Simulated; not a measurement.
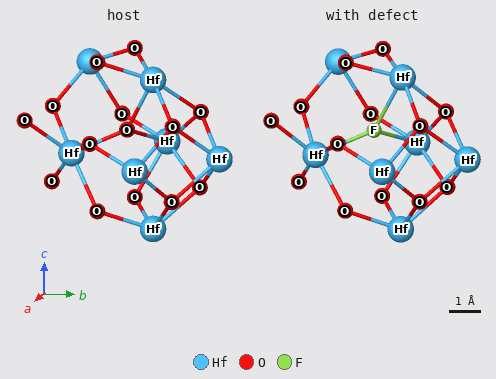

Left: perfect HfO$_{2}$. Right: the same region with one point defect, after relaxing the atoms in a supercell of 96 sites. A ball-and-stick model of the atoms within 3.8 Å of one point, seen slightly off an axis.

Theory: DFT, HSE06, PAW, plane waves. Settings: plane-wave cutoff 420 eV; k-point mesh 1 × 1 × 1; mesh shifted by (0.25, 0.25, 0.25); no spin polarisation. Fermi-Dirac smearing of 0.01 eV. A uniform background neutralises the charged cell. The axes drawn are those of the host's conventional cell.

### What kind of defect was made?

An oxygen atom is replaced by fluorine.

The charge state of the cell is +1.

### How does the lattice respond?

In the host the O atom has 3 Hf at 2.03 to 2.14 Å; the F atom ends with 3 Hf at 2.13 to 2.28 Å, 1 O at 2.47 Å. Of the host's atoms, a hafnium atom moves furthest from its site, by 0.15 Å.

Limits of the set-up: the cell is charged, on a uniform background, and energies carry no finite-size correction.

The HSE06 relaxation behind this (96 atoms in its input) took 83 s (wall time) on one NVIDIA GB200 GPU, with 8 threads of Arm Neoverse V2. The machine was shared, and the program was a development build.
